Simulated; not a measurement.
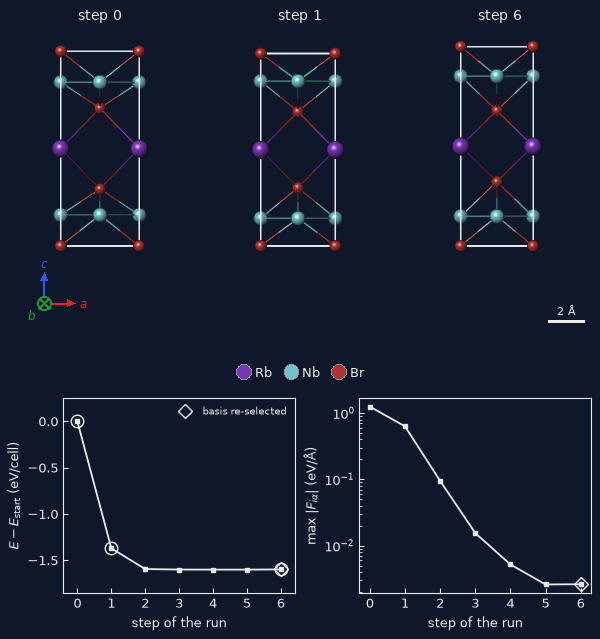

Frames of a relaxation of a crystal of RbNb4Br3 (a generated structure, set up in P4/mmm), marked on the history of the run. A ball-and-stick model of the cell of the calculation, seen along the b axis.

The start is a swapped structure.

The calculation used DFT, PAW plane waves, PBE. Settings: plane-wave cutoff 420 eV; k-point mesh 8 × 8 × 3; occupations fermi dirac; smearing width 0.1 eV; no spin polarisation; cell and atoms relaxed; at most 80 steps.

### What happens along the run?

Over 5 accepted moves (6 points after the start) the energy falls by 1.597 eV per cell of the calculation. Largest force component: 1.3 eV/Å at the start, 0.0026 eV/Å at the end. Pressure: −5.92 GPa at the start and 0.03 GPa at the end. The SCF was repeated once at an unchanged geometry on a basis and grid sized afresh for the cell, which shifted the energy by 2.2 meV per cell of the calculation at most. The largest moves relative to the cell, 0.33 Å, are those of Br atoms. By element the largest moves are Br 0.33 Å, Nb 0.12 Å. Rb stays in place. Cell: a = b 4.457 → 4.107 Å (−7.9 %), c 11.064 → 11.334 Å (+2.4 %). Volume −13.0 %. Near-neighbour distances that change, for instance: Br–Rb 3.900 → 3.540 Å, Nb–Nb 3.152 → 2.904 Å, Br–Nb 2.840 → 2.656 Å, Br–Nb 2.672 → 2.838 Å. The space group stays P4/mmm (No. 123). Cost: 110 s on 2 threads of Intel(R) Xeon(R) Platinum 8488C (Sapphire Rapids), on a shared host, peak memory 0.68 GiB. From step 0 to 1: Nb atoms move most (0.17 Å), volume −10.5 %, energy −1.369 eV per cell of the calculation. From step 1 to 6: Br atoms move most (0.22 Å), volume −2.8 %, energy −0.228 eV per cell of the calculation.

```json
{"step": "0", "E − E(0), meV/atom": "0.00", "largest force component, eV/Å": "1.2514", "pressure, GPa": "-5.92", "volume, Å³/atom": "27.475", "note": ""}
{"step": "1", "E − E(0), meV/atom": "-171.11", "largest force component, eV/Å": "0.6318", "pressure, GPa": "-0.21", "volume, Å³/atom": "24.591", "note": ""}
{"step": "2", "E − E(0), meV/atom": "-199.14", "largest force component, eV/Å": "0.0949", "pressure, GPa": "0.20", "volume, Å³/atom": "23.800", "note": ""}
{"step": "3", "E − E(0), meV/atom": "-199.84", "largest force component, eV/Å": "0.0155", "pressure, GPa": "0.08", "volume, Å³/atom": "23.786", "note": ""}
{"step": "4", "E − E(0), meV/atom": "-199.91", "largest force component, eV/Å": "0.0052", "pressure, GPa": "0.00", "volume, Å³/atom": "23.861", "note": ""}
{"step": "5", "E − E(0), meV/atom": "-199.93", "largest force component, eV/Å": "0.0026", "pressure, GPa": "0.03", "volume, Å³/atom": "23.894", "note": ""}
{"step": "6", "E − E(0), meV/atom": "-199.65", "largest force component, eV/Å": "0.0026", "pressure, GPa": "0.03", "volume, Å³/atom": "23.894", "note": "same geometry, new basis"}
```
